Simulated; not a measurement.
# NaI (SMILES [Na][I]): what the fields show

```xyz
2

Na    0.0000    0.0000    0.0445
I     0.0000    0.0000    2.7586
```

Geometry: PBE0-D4/def2-TZVP; core potentials replace the inner electrons of I.

The calculation used RKS PBE0-D4/def2-TZVPP.

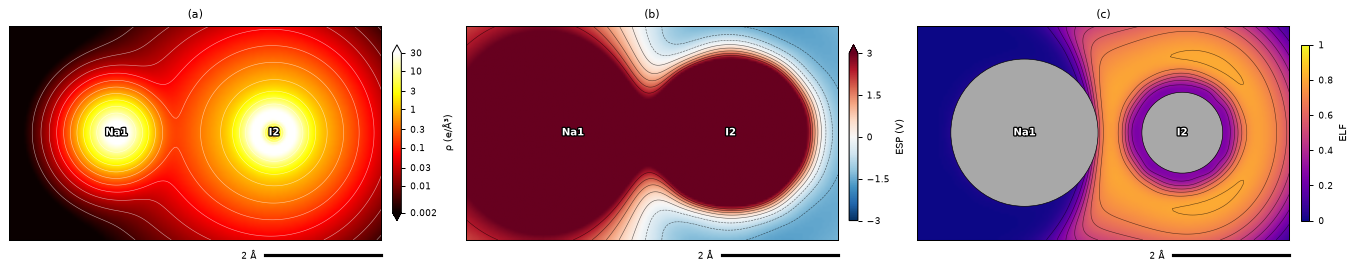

Figure 1. (a) electron density; (b) electrostatic potential; (c) electron localisation function on a plane that holds the molecular axis. Grey discs cover the atomic cores in the ELF map.

Question: What do the fields say about this system?

Answer:
- Atoms in the plane: Na and I.
- Na–I (2.71 Å): ρ at the midpoint is about 0.3 e/Å³; the ELF peaks at about 0.75 in the valence shell of I, 1.3 Å from its nucleus, and falls to about 0.10 next to Na; a largely ionic contact.
- In this plane, outside the dense part of the molecule, the potential is most negative (−1.6 V) near I2.

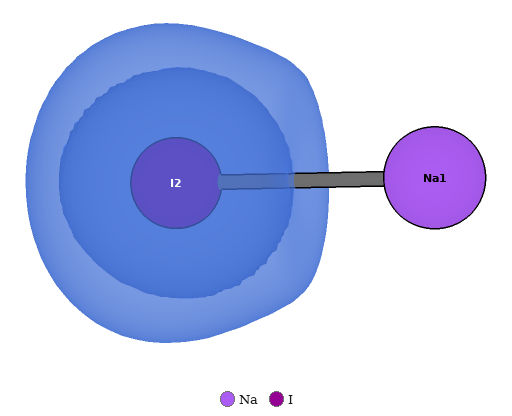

Figure 2. Isosurface of the electron localisation function at 0.75 (blue), seen from one side. Core shells and regions of very low density are left out.

Question: Describe the localisation domains.

Answer: At this value the surface marks out one region wrapped around I (its valence shell).

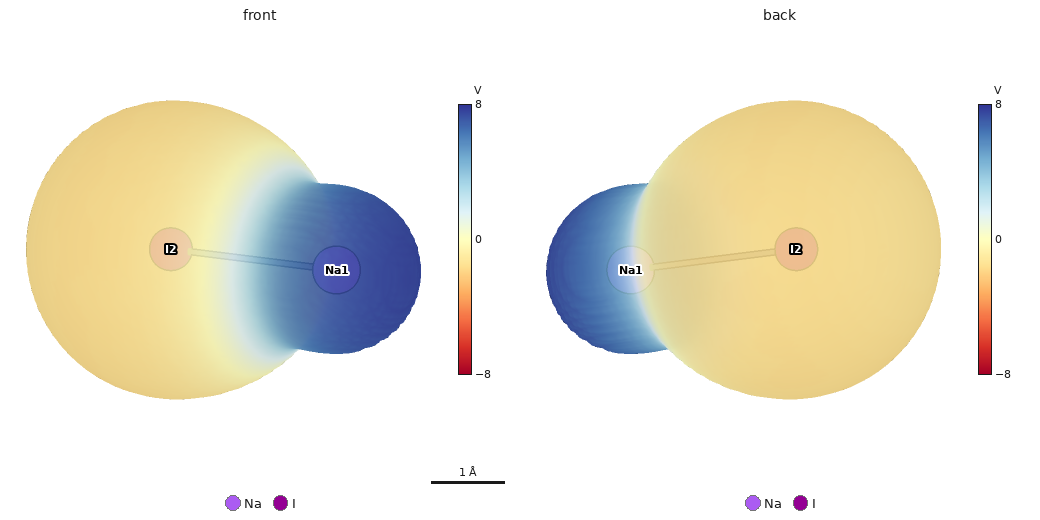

Figure 3. The electrostatic potential painted on the density surface at 0.004 e/bohr³, seen from the front and from behind; red is negative and blue positive.

Question: Which sites attract a positive test charge, and which a negative one?

Answer: A positive charge is drawn to the negative regions and a negative charge to the positive ones. The most negative region (about −1.7 V, or −39 kcal/mol for a unit charge) lies over I2, the most positive (about +7.7 V, or +178 kcal/mol for a unit charge) over Na1.

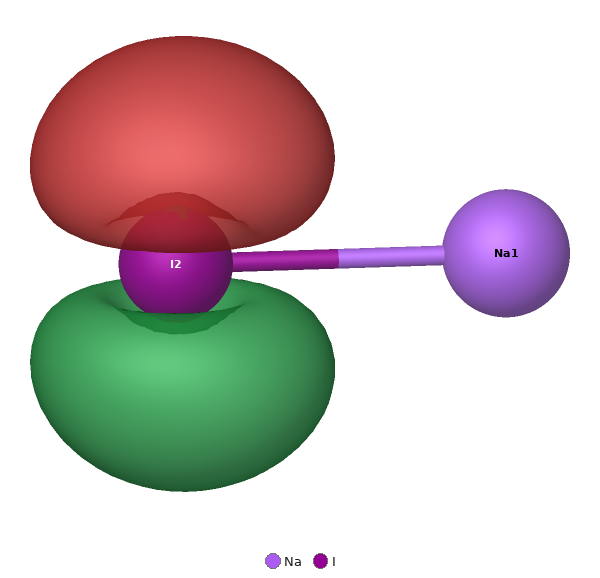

Figure 4. The HOMO at ±0.15 Å⁻³ᐟ² (green and red are the two phases), seen from one side.

Question: Where does this orbital lie, and at what energy?

Answer: It lies mainly on I2 (about 95 %). It is one of a degenerate set, so its orientation is arbitrary. Its energy is −5.93 eV.

The PBE0-D4/def2-TZVPP single point behind this (2 atoms in its input) needed 0.75 s of wall time on 2 threads of AMD EPYC 7R13. The command was `dft run in.yaml --threads 2 --pin off --events-out ev --progress --plain --max-ram 32768MiB --backend cpu`. The host was shared, and the program was a development build.
